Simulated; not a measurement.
# 1T-ZrSe2 bilayer (AB) in a perpendicular field, part 4 of 4

Wanted: the out-of-plane response of the 1T-ZrSe2 bilayer (AB). A positive field points along +c.

Plane-wave DFT, PBE-D3(BJ), built-in PAW (the session's first sound run).

So far, equivalent conductor thickness p/(ε₀AE) (Å): step 9 (response, atoms held, PBE D3(BJ)) 10.7; step 12 (ions relaxed, PBE D3(BJ)) 10.9; step 15 (LDA) 11.2.

**16. Same geometry, cutoff 420 eV, functional PBE**

This step: plane-wave DFT, PBE, built-in PAW.

The geometry is kept and the functional is PBE; other changes against the main runs: SCF threshold 1.0e-10 → 1.0e-09 eV, k-mesh 12×12×1 → 6×6×1 and no dispersion term, which doesn't act on the electrons.

Contents of input.yaml:

```yaml
crystal:
  lattice:
    - [3.748570015, 0.0, 0.0]
    - [-1.8742850075, 3.2463568608, 0.0]
    - [0.0, 0.0, 27.439026628]
  atoms:
    - { symbol: Se, position: [0.6666666667, 0.3333333333, 0.3279999733] }
    - { symbol: Zr, position: [0.0, 0.0, 0.386192841] }
    - { symbol: Se, position: [0.3333333333, 0.6666666667, 0.4442411247] }
    - { symbol: Se, position: [0.0, 0.0, 0.5557588753] }
    - { symbol: Zr, position: [0.3333333333, 0.6666666667, 0.613807159] }
    - { symbol: Se, position: [0.6666666667, 0.3333333333, 0.6720000267] }
kpoints:
  mp_grid: { grid: [6, 6, 1] }
hamiltonian:
  xc: pbe
scf:
  occupations: { method: fermi_dirac, width: 0.02585 }
  convergence: { dr2_threshold: 1.0e-09 }
efield:
  axis: 3
  dipole_correction: true
  ramp_position: 0.9599
  ramp_width: 0.0802
  amplitude: 0.1
output:
  write_potential: true
  write_density: true
  volumetric_format: npy
```

The run is started by

```bash
$ dft run input.yaml --threads 4 --pin off --max-ram 12288MiB --backend cpu --events-out ev --progress --plain --runs-dir out
```

Numbers of over 12 decimals in the logs are rounded to 6 here.

Output:

```text
[...]
Crystal: 6 atoms, lattice volume = 333.911 Å³
Basis set: ecut = 420 eV, 6595 PW (Γ)
Bands: 53, of which v1, the nominal top of the filled ones, is band 44 counted from 1 (43 counted from 0)
Symmetry: 6 space group operations
k-points: 7 of 36 (time reversal used)
[...]
k-point 0: bands = [... 40 lower, 0.9976, 0.9976, 1.1164, 1.1164, 2.1249, 2.1249, 2.1926, 2.1926, ... 5 higher]
  k-point 1: bands = [... 40 lower, 0.0601, 0.3119, 0.4365, 0.5662, 2.0247, 2.1522, 2.8746, 2.9632, ... 5 higher]
  k-point 2: bands = [... 40 lower, -0.2583, -0.1190, -0.0971, 0.0528, 1.5041, 1.7410, 3.4760, 3.5612, ... 5 higher]
  k-point 6: bands = [... 40 lower, -1.1878, -1.0977, -0.7555, -0.7368, 2.9308, 2.9961, 3.3353, 3.4367, ... 5 higher]
[key lines of the parts left out:]
SCF converged after 14 iterations
Free energy (F): -30252.016966 eV
Fermi energy:    1.201560 eV
Dipole field:    D = 0.039621 V/Å  (p = 0.073113 e·Å, saw-weighted, corrected)
```

It took 5.4 s on 4 threads of Arm Neoverse V1, shared host; peak memory 0.75 GiB; 20 s of CPU time.

The dipole is 0.0731 e·Å.

**17. Same geometry, cutoff 420 eV, functional PBE (run 2)**

The same run in the opposite field.

Changes to input.yaml since step 16:

```diff
@@ -24,3 +24,3 @@
   ramp_width: 0.0802
-  amplitude: 0.1
+  amplitude: -0.1
 output:
```

Output:

```text
[...]
Crystal: 6 atoms, lattice volume = 333.911 Å³
Basis set: ecut = 420 eV, 6595 PW (Γ)
Bands: 53, of which v1, the nominal top of the filled ones, is band 44 counted from 1 (43 counted from 0)
Symmetry: 6 space group operations
k-points: 7 of 36 (time reversal used)
[...]
k-point 0: bands = [... 40 lower, 0.9976, 0.9976, 1.1164, 1.1164, 2.1249, 2.1249, 2.1926, 2.1926, ... 5 higher]
  k-point 1: bands = [... 40 lower, 0.0601, 0.3119, 0.4365, 0.5662, 2.0247, 2.1522, 2.8746, 2.9632, ... 5 higher]
  k-point 2: bands = [... 40 lower, -0.2583, -0.1190, -0.0971, 0.0528, 1.5041, 1.7410, 3.4760, 3.5612, ... 5 higher]
  k-point 6: bands = [... 40 lower, -1.1878, -1.0977, -0.7555, -0.7368, 2.9308, 2.9961, 3.3353, 3.4367, ... 5 higher]
[key lines of the parts left out:]
SCF converged after 14 iterations
Free energy (F): -30252.016966 eV
Fermi energy:    1.201560 eV
Dipole field:    D = -0.039621 V/Å  (p = -0.073113 e·Å, saw-weighted, corrected)
```

The job ended after 5.4 s (4 threads; peak memory 0.75 GiB).

The dipole is -0.0731 e·Å.

**18. Response at this level**

This step: plane-wave DFT, PBE, built-in PAW; response to a field along the normal, atoms held.

The induced dipole is that of a conductor 10.87 Å thick.

**19. Same geometry, cutoff 500 eV, functional r2SCAN**

This step: plane-wave DFT, r2SCAN, built-in PAW.

The geometry is kept and the functional is r2SCAN; other changes against the main runs: SCF threshold 1.0e-10 → 1.0e-09 eV, cutoff 420 → 500, k-mesh 12×12×1 → 6×6×1 and no dispersion term, which doesn't act on the electrons.

Changes to input.yaml since step 17:

```diff
@@ -15,3 +15,3 @@
 hamiltonian:
-  xc: pbe
+  xc: r2scan
 scf:
@@ -24,3 +24,3 @@
   ramp_width: 0.0802
-  amplitude: -0.1
+  amplitude: 0.1
 output:
```

Output:

```text
[...]
Crystal: 6 atoms, lattice volume = 333.911 Å³
Basis set: ecut = 500 eV, 8393 PW (Γ), exchange–correlation on 120×120×864 points (64 copies of the dense FFT grid, shifted against one another)
Bands: 53, of which v1, the nominal top of the filled ones, is band 44 counted from 1 (43 counted from 0)
Symmetry: 6 space group operations
k-points: 7 of 36 (time reversal used)
[...]
k-point 0: bands = [... 40 lower, 0.6844, 0.6844, 0.8253, 0.8253, 2.1161, 2.1161, 2.2164, 2.2164, ... 5 higher]
  k-point 1: bands = [... 40 lower, -0.2399, 0.0199, 0.1685, 0.2796, 2.0407, 2.1882, 2.8664, 2.9800, ... 5 higher]
  k-point 2: bands = [... 40 lower, -0.5740, -0.4239, -0.4233, -0.2533, 1.5204, 1.7680, 3.5066, 3.6190, ... 5 higher]
  k-point 6: bands = [... 40 lower, -1.5664, -1.4405, -1.0939, -1.0641, 2.9768, 3.0742, 3.3836, 3.4750, ... 5 higher]
[key lines of the parts left out:]
SCF converged after 13 iterations
Free energy (F): -30311.866922 eV
Fermi energy:    1.056878 eV
Dipole field:    D = 0.038096 V/Å  (p = 0.070298 e·Å, saw-weighted, corrected)
```

Wall time 12 s (4 threads); peak memory 1.4 GiB; 47 s of CPU time.

The dipole is 0.0703 e·Å.

**20. Same geometry, cutoff 500 eV, functional r2SCAN (run 2)**

The same run in the opposite field.

Changes to input.yaml since step 19:

```diff
@@ -24,3 +24,3 @@
   ramp_width: 0.0802
-  amplitude: 0.1
+  amplitude: -0.1
 output:
```

Output:

```text
[...]
Crystal: 6 atoms, lattice volume = 333.911 Å³
Basis set: ecut = 500 eV, 8393 PW (Γ), exchange–correlation on 120×120×864 points (64 copies of the dense FFT grid, shifted against one another)
Bands: 53, of which v1, the nominal top of the filled ones, is band 44 counted from 1 (43 counted from 0)
Symmetry: 6 space group operations
k-points: 7 of 36 (time reversal used)
[...]
k-point 0: bands = [... 40 lower, 0.6844, 0.6844, 0.8253, 0.8253, 2.1161, 2.1161, 2.2164, 2.2164, ... 5 higher]
  k-point 1: bands = [... 40 lower, -0.2399, 0.0199, 0.1685, 0.2796, 2.0407, 2.1882, 2.8664, 2.9800, ... 5 higher]
  k-point 2: bands = [... 40 lower, -0.5740, -0.4239, -0.4233, -0.2533, 1.5204, 1.7680, 3.5066, 3.6190, ... 5 higher]
  k-point 6: bands = [... 40 lower, -1.5664, -1.4405, -1.0939, -1.0641, 2.9768, 3.0742, 3.3836, 3.4750, ... 5 higher]
[key lines of the parts left out:]
SCF converged after 13 iterations
Free energy (F): -30311.866922 eV
Fermi energy:    1.056881 eV
Dipole field:    D = -0.038105 V/Å  (p = -0.070316 e·Å, saw-weighted, corrected)
```

The job ended after 13 s (4 threads; peak memory 1.4 GiB; 47 s of CPU time).

The dipole is -0.0703 e·Å.

**21. Response at this level**

This step: plane-wave DFT, r2SCAN, built-in PAW; response to a field along the normal, atoms held.

The induced dipole is that of a conductor 10.45 Å thick.

**22. Same geometry, cutoff 420 eV, functional HSE06**

This step: plane-wave DFT, HSE06, built-in PAW.

The geometry is kept and the functional is HSE06; other changes against the main runs: SCF threshold 1.0e-10 → 1.0e-09 eV, k-mesh 12×12×1 → 6×6×1 and no dispersion term, which doesn't act on the electrons.

Changes to input.yaml since step 20:

```diff
@@ -15,3 +15,3 @@
 hamiltonian:
-  xc: r2scan
+  xc: hse06
 scf:
@@ -24,3 +24,3 @@
   ramp_width: 0.0802
-  amplitude: -0.1
+  amplitude: 0.1
 output:
```

Output:

```text
[...]
Crystal: 6 atoms, lattice volume = 333.911 Å³
Basis set: ecut = 420 eV, 6595 PW (Γ)
Bands: 53, of which v1, the nominal top of the filled ones, is band 44 counted from 1 (43 counted from 0)
Symmetry: 6 space group operations
k-points: 7 of 36 (time reversal used)
[...]
k-point 1: bands = [... 40 lower, -0.5304, -0.2175, -0.0579, 0.0288, 2.2529, 2.4110, 3.1740, 3.2936]
  k-point 2: bands = [... 40 lower, -0.8932, -0.7412, -0.7291, -0.5480, 1.6732, 1.9460, 3.8892, 4.0088]
  k-point 6: bands = [... 40 lower, -1.9587, -1.8251, -1.4903, -1.4663, 3.2882, 3.3901, 3.7319, 3.8329]
  guard bands above this table: 5 of the run's 53 bands. The solve was not asked for them (output.publish_guard_bands: true or output.eigenvalues: true publishes all)
[key lines of the parts left out:]
Free energy (F): -30263.249611 eV
Fermi energy:    1.031528 eV
Dipole field:    D = 0.037897 V/Å  (p = 0.069933 e·Å, saw-weighted, corrected)
```

It took 85 s on 4 threads; peak memory 4.9 GiB; 5.4 min of CPU time.

The dipole is 0.0699 e·Å.

**23. Same geometry, cutoff 420 eV, functional HSE06 (run 2)**

The same run in the opposite field.

Changes to input.yaml since step 22:

```diff
@@ -24,3 +24,3 @@
   ramp_width: 0.0802
-  amplitude: 0.1
+  amplitude: -0.1
 output:
```

Output:

```text
[...]
Crystal: 6 atoms, lattice volume = 333.911 Å³
Basis set: ecut = 420 eV, 6595 PW (Γ)
Bands: 53, of which v1, the nominal top of the filled ones, is band 44 counted from 1 (43 counted from 0)
Symmetry: 6 space group operations
k-points: 7 of 36 (time reversal used)
[...]
--- Band table (eV; the first three rows and the last of 7) ---
  k-point 0: bands = [... 40 lower, 0.4892, 0.4892, 0.6392, 0.6392, 2.3708, 2.3708, 2.4767, 2.4767]
  k-point 1: bands = [... 40 lower, -0.5304, -0.2175, -0.0579, 0.0288, 2.2529, 2.4110, 3.1740, 3.2936]
  k-point 2: bands = [... 40 lower, -0.8932, -0.7412, -0.7291, -0.5480, 1.6732, 1.9460, 3.8892, 4.0088]
  k-point 6: bands = [... 40 lower, -1.9587, -1.8251, -1.4903, -1.4663, 3.2882, 3.3901, 3.7319, 3.8329]
[...]
[key lines of the parts left out:]
Free energy (F): -30263.249611 eV
Fermi energy:    1.031529 eV
Dipole field:    D = -0.037898 V/Å  (p = -0.069933 e·Å, saw-weighted, corrected)
```

It took 85 s on 4 threads; peak memory 4.9 GiB.

The dipole is -0.0699 e·Å.

**24. The series together**

Times are for 4 threads of Arm Neoverse V1, shared host. The runs compared:

```
no.  functional     field  dipole along the normal (e·Å)   time  memory (GiB)
  1         lda   0.1 V/Å                        0.07500    5 s          0.73
  2         lda  -0.1 V/Å                       -0.07500    5 s          0.73
  3         pbe   0.1 V/Å                        0.07311  5.4 s          0.75
  4         pbe  -0.1 V/Å                       -0.07311  5.4 s          0.75
  5      r2scan   0.1 V/Å                        0.07030   12 s           1.4
  6      r2scan  -0.1 V/Å                       -0.07032   13 s           1.4
  7       hse06   0.1 V/Å                        0.06993   85 s           4.9
  8       hse06  -0.1 V/Å                       -0.06993   85 s           4.9
```

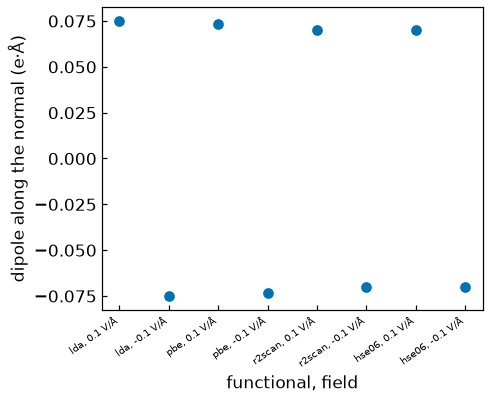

The series as plots.

**25. Response at this level**

This step: plane-wave DFT, HSE06, built-in PAW; response to a field along the normal, atoms held.

The induced dipole is that of a conductor 10.40 Å thick.

**26. The same run with other settings: basis.ecutrho_ratio = 6**

This step: plane-wave DFT, PBE-D3(BJ), built-in PAW.

A run with a changed input: it repeats the earlier run at 0.1 V/Å with basis.ecutrho_ratio to 6.

input.yaml, the sections that differ from step 23:

```yaml
kpoints:
  mp_grid: { grid: [12, 12, 1] }
  band_path:
    path: [[0, 0, 0], [0.5, 0, 0], [0.33333333, 0.33333333, 0], [0, 0, 0]]
    npoints: 16
hamiltonian:
  xc: pbe
  dispersion: d3bj
scf:
  occupations: { method: fermi_dirac, width: 0.02585 }
  convergence: { dr2_threshold: 1.0e-10 }
efield:
  axis: 3
  dipole_correction: true
  ramp_position: 0.9599
  ramp_width: 0.0802
  amplitude: 0.1
basis:
  ecutrho_ratio: 6
# crystal, output: as in step 23
```

Output:

```text
[...]
Crystal: 6 atoms, lattice volume = 333.911 Å³
Basis set: ecut = 420 eV, 6595 PW (Γ)
Bands: 53, of which v1, the nominal top of the filled ones, is band 44 counted from 1 (43 counted from 0)
Symmetry: 6 space group operations
k-points: 19 of 144 (time reversal used)
[...]
SCF iter   1: F=—  HF=-30254.952912 eV  |F-HF|=—  |Δ(HF+E_count)|=         —  Δρ=2.58e-2  dr2=3.35e0  ethr=3.10e-3  p=0.079 e·Å  D=4.26e-2 V/Å  ΔV_dip=-1.17 eV  dr2_dipole=6.49e-4  V_vac-E_F(+/−)=7.23/5.94 eV  ⟨swp⟩=7.8  Hψ=3741  notcnv=0
[...]
SCF iter  15: F=-30254.032662 eV  HF=-30254.032662 eV  |F-HF|=4.00e-11  |Δ(HF+E_count)|=  1.78e-10  Δρ=8.14e-8  dr2=7.31e-11  ethr=1.00e-12  p=0.072 e·Å  D=3.90e-2 V/Å  ΔV_dip=-1.07 eV  dr2_dipole=2.54e-11  V_vac-E_F(+/−)=6.04/4.66 eV  ⟨swp⟩=10.5  Hψ=3554  notcnv=0
SCF 1 converged in 15 iterations: F = -30254.032662 eV  dr2 = 7.31e-11
[...]
SCF converged after 15 iterations
Free energy (F): -30254.032662 eV
[...]
Internal energy: -30254.032413 eV  (E = F + TS)
E sigma→0 (E₀):  -30254.032538 eV
Entropy (-TS):   -0.000249 eV (-0.041 meV/atom)
Fermi energy:    1.200087 eV
Dipole field:    D = 0.039006 V/Å  (p = 0.071979 e·Å, saw-weighted, corrected)
Work function:   not extracted (applied field tilts the vacuum); planar V_es + V_field profile in the machine report
[...]
--- Band table (eV; the first three rows and the last of 19) ---
  k-point 0: bands = [... 40 lower, 0.9859, 0.9859, 1.1147, 1.1147, 2.1267, 2.1267, 2.2106, 2.2106, ... 5 higher]
  k-point 1: bands = [... 40 lower, 0.5023, 0.5646, 0.7213, 0.8512, 2.1867, 2.2829, 2.4097, 2.5019, ... 5 higher]
  k-point 2: bands = [... 40 lower, 0.0545, 0.3039, 0.4382, 0.5621, 2.0281, 2.1650, 2.8748, 2.9763, ... 5 higher]
  k-point 18: bands = [... 40 lower, -1.1984, -1.0913, -0.7601, -0.7375, 2.9346, 3.0159, 3.3392, 3.4357, ... 5 higher]
```

Elapsed: 25 s, on 4 threads; peak memory 1 GiB.

This step gave:

| Item | Value |
| --- | --- |
| energy at zero smearing | -30254.0325 eV |
| dipole along the normal | 0.07198 e·Å |
| gap along the path | 0.1867 eV |
| smallest direct gap along the path | 1.012 eV |
| gap, the smaller of path and mesh | 0.1867 eV |

The electronic bands at the labelled points (eV, zero at the Fermi level of the run, which the smearing sets inside the gap):

```
point  band 41  band 42  band 43  band 44  band 45  band 46  band 47  band 48
    Γ    -0.21    -0.21    -0.09    -0.09     0.93     0.93     1.01     1.01
    M    -1.81    -1.62    -1.30    -1.12     0.10     0.36     2.49     2.57
    K    -2.40    -2.29    -1.96    -1.94     1.73     1.82     2.14     2.24
    Γ    -0.21    -0.21    -0.09    -0.09     0.93     0.93     1.01     1.01
```

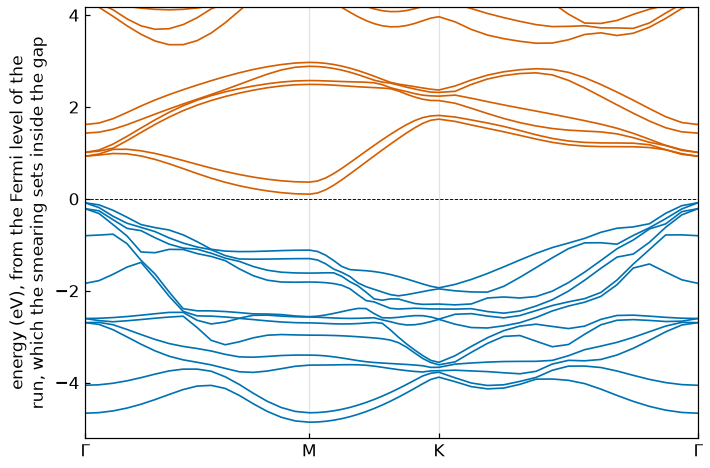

Electronic bands along the path; lines of filled and empty bands in two colours.

```
                               quantity  this run  earlier run  difference
          dipole along the normal (e·Å)   0.07198      0.07198     -1.2e-6
                gap along the path (eV)    0.1867       0.1867      2.0e-6
smallest direct gap along the path (eV)     1.012        1.012      3.0e-6
```

Nothing in the table moves by 0.01 in its unit (for the dipole 0.5 % and 5e-5 e·Å).

**27. Summary of results**

```
gap without field                             : 0.209 eV
ionisation energy, upper face                 : 5.49 eV
electron affinity, upper face                 : 5.28 eV
equivalent conductor thickness, atoms held    : 10.7 Å
equivalent conductor thickness, atoms relaxed : 10.9 Å
equivalent conductor thickness, LDA           : 11.2 Å
equivalent conductor thickness, PBE           : 10.9 Å
equivalent conductor thickness, r2SCAN        : 10.5 Å
equivalent conductor thickness, HSE06         : 10.4 Å
```

What this shows: The induced dipole equals that of a perfect conductor 10.70 Å thick, while the outer atoms lie 9.44 Å apart; an out-of-plane ε follows only once a thickness t is chosen, by 1 − 1/ε = 10.70 Å / t. The gap goes from 0.21 eV to 0.08 eV at 0.35 V/Å. Letting the atoms follow the field adds 0.18 Å to the equivalent conductor thickness: the ionic part of the response. Across the functionals the thickness runs from 10.40 to 11.15 Å; those runs use a coarser k-mesh, so they are to be compared with each other. With the field reversed the gap is 0.14 eV at -0.2 V/Å. Semilocal functionals give gaps that are too small, and excitons are not included. Spin-orbit coupling is left out.

[Logs are printed without paths, hosts, clocks, repeated set-up lines and the standing remarks that a program may print on its own settings, such as how far it seeks lower states.]

[Hosts, paths, dates, database ids (printed as entryN), source tags and the programs' standing remarks are cut or masked in the printed files.]

[Maps of the electrostatic potential energy from the program leave out the sawtooth potential of an applied field or a dipole correction, so their vacuum need not be flat; planar profiles and work functions include it.]
